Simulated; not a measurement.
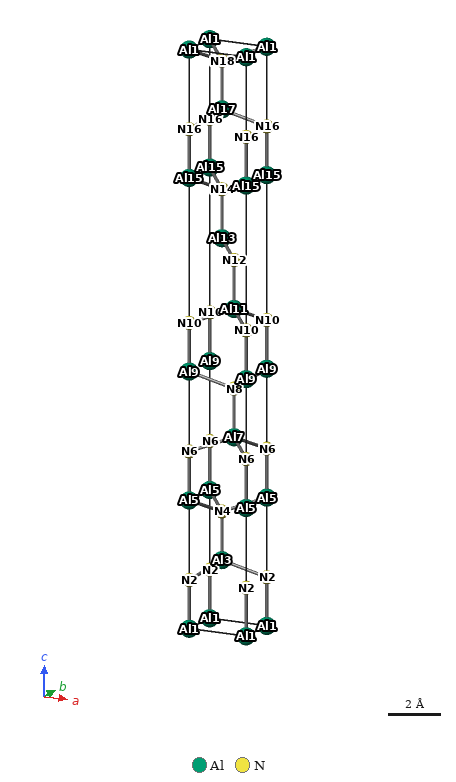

Fig. 1: The input geometry (ball-and-stick view of the cell of the calculation, seen slightly off an axis; atoms are numbered from 1 in the order of the input). Near neighbours in the crystal (not all of them lie inside the picture): Al has 4 N at 1.90 to 1.92 Å; N has 4 Al at 1.90 to 1.92 Å.

**Single-point calculation, with input and output: AlN**

- system: AlN (P3m1, 18 atoms in the cell)
- method: DFT, PBE, plane waves, PAW, no spin polarisation

The structure was built on a prototype by a generator; it need not be a known phase. Figures and captions count atoms from 1; the log counts them from 0 in places.

## Output
```
Engine: dft, x86_64-unknown-linux-gnu
Pseudopotentials: kind: paw
Pseudopotential: Al, paw, valence charge 3, recommended cutoff 420 eV (normal), Al.paw
Pseudopotential: N, paw, valence charge 5, recommended cutoff 420 eV (normal), N.paw
Functional definition: PBE
  parameter kappa = 0.804
  parameter beta = 0.06672455060314922
  exchange = pbe_x(kappa = kappa, mu = beta*pi^2/3)
  correlation = pbe_c(beta = beta)
Crystal: 18 atoms, lattice volume = 191.835 Å³
Basis set: ecut = 420 eV, 3723 PW (Γ), exchange–correlation on 64×64×480 points (8 copies of the dense FFT grid, shifted against one another)
Bands: 54, of which v1, the nominal top of the filled ones, is band 36 counted from 1 (35 counted from 0)
Symmetry: 6 space group operations
Space group: P3m1 (ITA 156), of the structure as read, at distance tolerance 5.8e-5 Å
k-points: 38 of 288 (time reversal used)
Non-local potential: Al, projectors of the file, l = 0: 2, l = 1: 2, l = 2: 1
Non-local potential: N, projectors of the file, l = 0: 2, l = 1: 2, l = 2: 1
PAW form: soft (Blöchl's): semilocal exchange-correlation on the pseudo side does not see the compensation charge
PAW one-centre angular grid: Al, 110 points (default); XC on 64 Gauss nodes
PAW one-centre angular grid: N, 110 points (default); XC on 64 Gauss nodes
Initial density: superposition of atomic densities (neutral atoms: chi_scale 0, normalization atom), corrected by the library's trained network
Initial wavefunctions: pseudopotential atomic-orbital guess
Functional: x = pbe(κ = 0.804, μ = 0.2195149727645171), c = pbe(β = 0.06672455060314922)
SCF iter   1: F=—  HF=-8318.147139 eV  |F-HF|=—  |Δ(HF+E_count)|=         —  Δρ=9.61e-4  dr2=6.68e-3  ethr=1.77e-3  ⟨swp⟩=6.6  Hψ=9700  notcnv=0  defer=192
preconditioner: auto → none  [insulator: Δε(μ)=3.951 eV  Ē_g=12.994 eV  σ=0.020 eV  W_gap=1.00  n_scr=16 (ndim 8)  ℏωp=22.7 eV  f_vac=0.000  D(μ)=0.00/eV (n_scr^D=0)  ε∞_Penn≈4.1]
SCF iter   2: F=—  HF=-8318.146184 eV  |F-HF|=—  |Δ(HF+E_count)|=   9.55e-4  Δρ=5.40e-4  dr2=2.25e-3  ethr=9.27e-6  ⟨swp⟩=2.4  Hψ=3656  notcnv=0  defer=357
SCF iter   3: F=—  HF=-8318.146119 eV  |F-HF|=—  |Δ(HF+E_count)|=   6.49e-5  Δρ=2.01e-4  dr2=6.33e-4  ethr=3.12e-6  ⟨swp⟩=2.6  Hψ=2604  notcnv=0  defer=30
automatic band count: iteration 3 solves 45 bands in place of 54: the levels show a gap, and the empty bands left out lie too high to hold charge; the band table lists the bands solved (type scf.n_extra_bands for more)
SCF iter   4: F=—  HF=-8318.146010 eV  |F-HF|=—  |Δ(HF+E_count)|=   1.09e-4  Δρ=1.03e-4  dr2=1.50e-4  ethr=8.79e-7  ⟨swp⟩=2.7  Hψ=2592  notcnv=0  defer=30
SCF iter   5: F=—  HF=-8318.145980 eV  |F-HF|=—  |Δ(HF+E_count)|=   3.03e-5  Δρ=4.44e-5  dr2=1.42e-5  ethr=2.08e-7  ⟨swp⟩=2.3  Hψ=2212  notcnv=0  defer=30
SCF iter   6: F=—  HF=-8318.145916 eV  |F-HF|=—  |Δ(HF+E_count)|=   6.39e-5  Δρ=1.65e-5  dr2=9.66e-7  ethr=1.97e-8  ⟨swp⟩=2.4  Hψ=2554  notcnv=0  defer=50
SCF iter   7: F=—  HF=-8318.145916 eV  |F-HF|=—  |Δ(HF+E_count)|=   1.78e-7  Δρ=6.49e-6  dr2=1.32e-7  ethr=1.34e-9  ⟨swp⟩=2.0  Hψ=2776  notcnv=0  defer=50
SCF iter   8: F=-8318.145916 eV  HF=-8318.145916 eV  |F-HF|=1.11e-8  |Δ(HF+E_count)|=   2.65e-8  Δρ=1.29e-6  dr2=1.27e-8  ethr=1.39e-10  ⟨swp⟩=7.8  Hψ=6344  notcnv=0
SCF 1 converged in 8 iterations: F = -8318.145916 eV  dr2 = 1.27e-8
  greatest PAW one-centre occupation: 0.787 electrons in one spin orbital (limit 2), on the N atom at site 15 (counted from 0), in its partial waves of l = 0
```

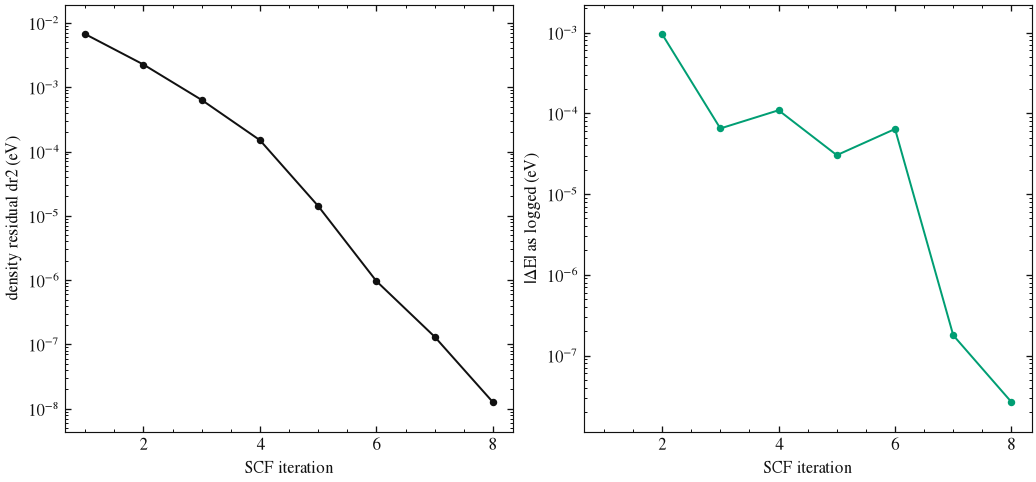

Fig. 2: Convergence of the self-consistent field: density residual dr2 and size of the energy change against the SCF iteration. The residual falls at every step.

```
SCF converged after 8 iterations
Free energy (F): -8318.145916 eV
Harris-Foulkes:  -8318.145916 eV  (|F-HF|=1.11e-8)
Internal energy: -8318.145916 eV  (E = F + TS)
E sigma→0 (E₀):  -8318.145916 eV
Fermi energy:    8.802305 eV
--- Per-component energies (eV) ---
  E_band       = 124.531260
  E_kinetic    = 1427.154348
  E_local      = -2030.183595  (includes V_loc(G=0)·N_el)
  E_nonlocal   = 497.447486
  E_hartree    = 703.554389
  E_xc         = -914.333176
  E_vxc        = -968.814227  (∫ρ·V_xc dr)
  E_paw        = -5355.299600  (= ΣΔE_a)
  E_vpaw       = -208.182016  (= ΣTr[D̂ρ^β])
  E_aug_tail   = 0.000004  (compensation charges beyond the density's cutoff)
  E_ewald      = -2646.485772
  E_smearing   = -0.000000  (= −TS)
  E_closure    = -0.000000  (closes the sum)
  Σ components = -8318.145916   (vs F -8318.145916, Δ=0.00e0)
--- Forces (eV/Å), atoms counted from 1 ---
  atom   1  Al    -0.00000000    -0.00000000    -0.00071388
  atom   2  N      0.00000000     0.00000000     0.00039620
  atom   3  Al     0.00000000     0.00000000    -0.00035285
  atom   4  N     -0.00000000    -0.00000000     0.00035231
  atom   5  Al    -0.00000000    -0.00000000     0.00059355
  atom   6  N      0.00000000     0.00000000    -0.00069299
  atom   7  Al    -0.00000000    -0.00000000    -0.00077045
  atom   8  N      0.00000000     0.00000000     0.00048895
  atom   9  Al     0.00000000     0.00000000    -0.00046274
  atom  10  N     -0.00000000    -0.00000000     0.00003012
  atom  11  Al    -0.00000000    -0.00000000     0.00097293
  atom  12  N      0.00000000     0.00000000    -0.00109398
  atom  13  Al    -0.00000000    -0.00000000     0.00090276
  atom  14  N      0.00000000     0.00000000    -0.00053194
  atom  15  Al    -0.00000000    -0.00000000    -0.00009029
  atom  16  N      0.00000000     0.00000000     0.00088007
  atom  17  Al     0.00000000     0.00000000    -0.00035271
  atom  18  N     -0.00000000    -0.00000000     0.00045674
  max |Σ_I F_I| component: 1.18e-5 eV/Å
--- Stress (GPa, compression-positive) ---
       -0.017428       0.000000      -0.000000
        0.000000      -0.017428      -0.000000
       -0.000000      -0.000000      -0.005034
  P = ⅓ Tr σ = -0.0133 GPa (-0.133 kbar)
--- Band table (eV; the first three rows and the last of 38) ---
  k-point 0: bands = ["-8.1495", "-7.9430", "-7.9041", "-7.4314", "-7.4200", "-6.7431", "-6.7293", "-6.2015", "-6.1152", "1.1197", "1.2301", "2.2879", "2.3347", "4.0460", "4.0581", "5.8319", "5.9129", "6.0691", "6.0691", "6.2065", "6.2065", "6.2652", "6.2652", "6.3295", "6.3295", "6.4792", "6.4792", "6.4912", "6.4912", "6.6213", "6.6213", "6.7049", "6.7049", "6.7698", "6.7698", "6.8620", "10.8553", "11.6163", "11.7243", "12.8788", "12.9268", "13.4260", "13.5204", "13.6933", "13.7538"]
  k-point 1: bands = ["-8.1389", "-8.0191", "-7.7364", "-7.6858", "-7.0942", "-7.0867", "-6.4433", "-6.3706", "-6.0620", "1.0070", "1.6009", "1.6682", "3.1343", "3.1436", "4.9702", "5.0073", "6.0688", "6.0688", "6.2224", "6.2224", "6.2347", "6.2347", "6.3735", "6.3735", "6.4095", "6.4095", "6.5252", "6.5609", "6.5609", "6.5852", "6.5852", "6.6222", "6.7145", "6.7145", "6.7671", "6.7671", "11.0375", "11.1660", "12.2753", "12.3632", "13.2821", "13.3401", "13.4880", "13.6866", "13.7601"]
  k-point 2: bands = ["-8.0629", "-7.8577", "-7.8192", "-7.3533", "-7.3417", "-6.6772", "-6.6633", "-6.1486", "-6.0625", "1.2175", "1.3286", "2.3385", "2.3862", "3.9974", "4.0125", "5.5626", "5.6298", "5.7095", "5.8453", "5.9016", "5.9584", "6.0356", "6.1026", "6.1447", "6.1639", "6.2658", "6.2829", "6.3374", "6.3589", "6.4863", "6.5351", "6.5695", "6.5759", "6.6867", "6.7531", "6.8296", "11.2856", "11.9188", "12.0197", "13.0877", "13.1448", "13.7339", "13.8357", "14.0403", "14.0722"]
  k-point 37: bands = ["-5.8224", "-5.7942", "-5.7342", "-5.6552", "-5.6536", "-5.6203", "-5.6037", "-5.5493", "-5.5480", "2.1410", "2.1457", "2.2229", "2.2760", "2.3181", "2.4066", "2.5402", "2.6773", "2.7096", "2.7427", "2.9177", "2.9629", "3.3800", "3.3897", "3.5764", "3.7400", "4.1535", "4.3088", "4.7181", "4.8475", "5.1046", "5.3173", "5.4642", "5.5845", "5.8282", "5.8947", "6.0422", "12.1478", "12.3982", "12.8173", "12.8804", "13.5718", "13.7311", "14.6177", "14.8589", "14.8815"]
```

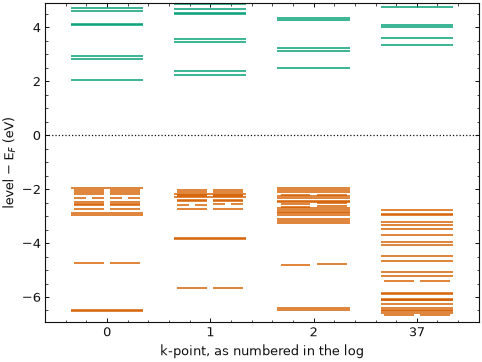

Fig. 3: Kohn–Sham levels near the Fermi level (dotted) at the few k-points that the log prints; levels within 0.02 eV of each other stand side by side. Among these points the highest filled and lowest empty levels are 3.99 eV apart; the gap on the full mesh, 3.88 eV, has an edge at a point that isn't printed.

The run was set up as follows.

## The input
```yaml
crystal:
  lattice:
    - [3.1237223542, 0.0, 0.0]
    - [-1.5618611771, 2.7052229131, 0.0]
    - [0.0, 0.0, 22.7013797156]
  atoms:
    - { symbol: Al, position: [0.0, 0.0, -0.0003458964] }
    - { symbol: "N", position: [0.0, 0.0, 0.0836963229] }
    - { symbol: Al, position: [0.3333333333, 0.6666666667, 0.1104487071] }
    - { symbol: "N", position: [0.3333333333, 0.6666666667, 0.1944989317] }
    - { symbol: Al, position: [0.0, 0.0, 0.2212491854] }
    - { symbol: "N", position: [0.0, 0.0, 0.3058032896] }
    - { symbol: Al, position: [0.6666666667, 0.3333333333, 0.3330233715] }
    - { symbol: "N", position: [0.6666666667, 0.3333333333, 0.4170464024] }
    - { symbol: Al, position: [0.0, 0.0, 0.443775869] }
    - { symbol: "N", position: [0.0, 0.0, 0.5278249961] }
    - { symbol: Al, position: [0.6666666667, 0.3333333333, 0.5545755244] }
    - { symbol: "N", position: [0.6666666667, 0.3333333333, 0.6391379847] }
    - { symbol: Al, position: [0.3333333333, 0.6666666667, 0.6663670426] }
    - { symbol: "N", position: [0.3333333333, 0.6666666667, 0.7509069097] }
    - { symbol: Al, position: [0.0, 0.0, 0.7781021221] }
    - { symbol: "N", position: [0.0, 0.0, 0.862128076] }
    - { symbol: Al, position: [0.3333333333, 0.6666666667, 0.8888570622] }
    - { symbol: "N", position: [0.3333333333, 0.6666666667, 0.972904099] }
basis:
  ecutwfc: 420
  ecutrho_ratio: 9
kpoints:
  mp_grid: { grid: [12, 12, 2] }
hamiltonian:
  xc: pbe
scf:
  occupations: { method: gaussian, width: 0.02 }
output:
  forces: true
  eigenvalues: true
  stress: true
```

Launch command:
```bash
dft run input.yaml --threads 1 --pin off --max-ram 2560MiB --backend cpu --events-out ev --progress --plain --runs-dir out
```

## Results in brief

```tsv
quantity	value
outcome	converged
space group (tolerance 0.01 Å)	P3m1 (156)
electrons treated	72
free energy	−8318.1459 eV
Fermi energy	8.802 eV
gap on the k-point mesh	3.88 eV
pressure	−0.01 GPa
largest force (length of the vector)	0.001 eV/Å
hardware	1 thread of Intel Xeon @ 2.50GHz (Skylake/Cascade Lake), 189 GiB of memory available, shared host
wall time	67 s
peak memory	0.7 GiB
```

Settings chosen away from the usual ones: basis.ecutrho_ratio set to 9.
